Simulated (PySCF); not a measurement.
Frequency calculation of AlH2ClF2

- system: AlH2ClF2
- method: RKS PBE0-D4/def2-TZVP, density fitting (PySCF 2.14.0)

The geometry is a transition state. The reaction was set up to form Al1–H6 and Cl2–H5 and to break Al1–Cl2 and H5–H6 (atoms counted from 1 in the order of the input); sticks are drawn by distance alone. The geometry comes from this level: PBE0-D4/def2-TZVP.

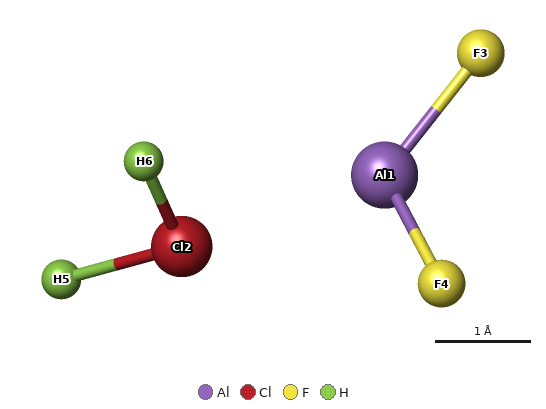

**Figure 1.** The structure (ball-and-stick view, seen at a tilt; atoms are numbered from 1 in the order of the input). Sticks mark near contacts.

## Input file
```python
import json, numpy as np
from pyscf import gto, scf, dft, mp, cc
EV, BOHR = 27.211386245988, 0.529177210903
mol = gto.M(atom="""
Al -0.188423 -1.095749 -0.718203
Cl 0.228536 1.386876 0.560165
F 1.021922 -2.169880 -1.087613
F -1.588923 -1.292801 -1.586259
H 0.445824 2.718479 1.384278
H 0.081062 0.453075 1.447632
""", basis="def2-tzvp", charge=0, spin=0, max_memory=7225, verbose=0)
def mean_field(mol, dm=None):
    mf = dft.RKS(mol, xc="pbe0").density_fit()
    mf.conv_tol = 1e-9; mf.grids.level = 4
    mf.kernel(dm0=dm)
    if not mf.converged: mf = mf.newton().run(mf.mo_coeff, mf.mo_occ)
    assert mf.converged
    return mf
def d4(mol):
    from pyscf.dispersion.dftd4 import DFTD4Dispersion
    real = gto.M(atom=[(mol.atom_pure_symbol(i), mol.atom_coord(i)) for i in range(6)], unit='B', charge=mol.charge, spin=None, basis='def2-svp', verbose=0)
    r = DFTD4Dispersion(real, xc="pbe0", atm=True).get_dispersion(grad=True); return r["energy"], r["gradient"]
def energy_and_gradient(mol, dm=None):
    mf = mean_field(mol, dm); e, g = d4(mol)
    return mf, (mf.e_tot + e) * EV, (mf.nuc_grad_method().kernel()[:6] + g) * EV / BOHR
out = {}
from pyscf.hessian import thermo
mf = mean_field(mol); n = mol.natm; h = mf.Hessian().kernel(); x0 = mol.atom_coords()
for i in range(n):
    for a in range(3):
        g = []
        for s in (1, -1):
            x = x0.copy(); x[i, a] += s * 0.005; g.append(d4(mol.set_geom_(x, unit='B', inplace=False))[1])
        h[i, :, a, :] += (g[0] - g[1]) / 0.01
for i in range(n): h[i, i] -= h[i].sum(0)  # translational sum rule: the analytic Hessian lacks the grid's response
w = thermo.harmonic_analysis(mol, h, imaginary_freq=False)['freq_wavenumber']; r = w[w > 0] * 1.239842e-4; T = [298.15, 498.15, 698.15, 898.15]
print("Vibrations: " + " ".join(f"{a:.2f}" for a in w) + f" cm⁻¹, zero-point energy {r.sum() / 2:.6f} eV")
A = [r.sum() / 2 + 8.617333e-5 * t * np.log(1 - np.exp(-r / 8.617333e-5 / t)).sum() for t in T]
out.update(energy=(mf.e_tot + d4(mol)[0]) * EV, converged=True, hessian=(h.transpose(0, 2, 1, 3).reshape(3 * n, -1) * EV / BOHR**2).round(5).tolist(), temperatures=T, free_energy=A)
out['s2'] = mf.spin_square()[0]; out['nelec'] = mol.nelec
print(f"Total energy {out['energy']:.6f} eV, <S^2> {out['s2']:.4f}")
json.dump(out, open("out.json", "w"), default=float)
```

Machine: 4 threads of AMD EPYC, 31 GiB of memory available, shared host.

Launched with:
```bash
OMP_NUM_THREADS=4 python run.py
```

## The program's output
```
Vibrations: -962.09 20.58 75.70 97.36 157.18 268.15 536.65 543.57 738.84 860.27 1193.63 2739.89 cm⁻¹, zero-point energy 0.448316 eV
Total energy -24576.490429 eV, <S^2> 0.0000
```

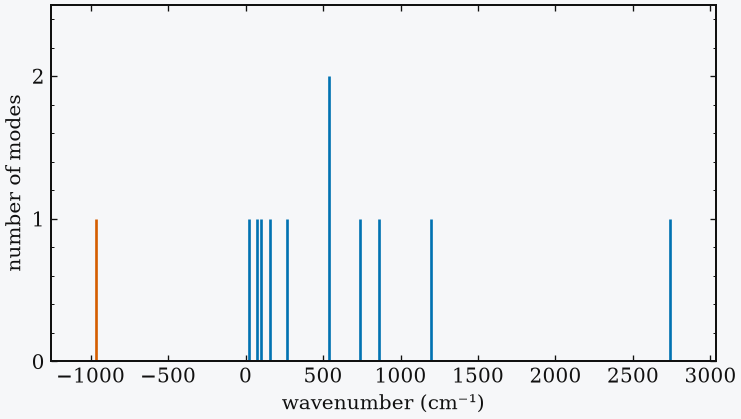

**Figure 2.** Harmonic vibrational wavenumbers from the force constants; neighbouring modes closer than 17 cm⁻¹ are counted in one stick, and imaginary ones are drawn at negative wavenumbers. 12 modes from 962i to 2740 cm⁻¹, 1 imaginary beyond 8i (962i cm⁻¹): a first-order saddle point, if the geometry is stationary.

## Results in brief

| quantity | value |
| --- | --- |
| outcome | converged |
| total energy | −24576.4904 eV |
| wall time | 65 s (CPU time 3.7 min) |
| peak memory | 2 GiB |
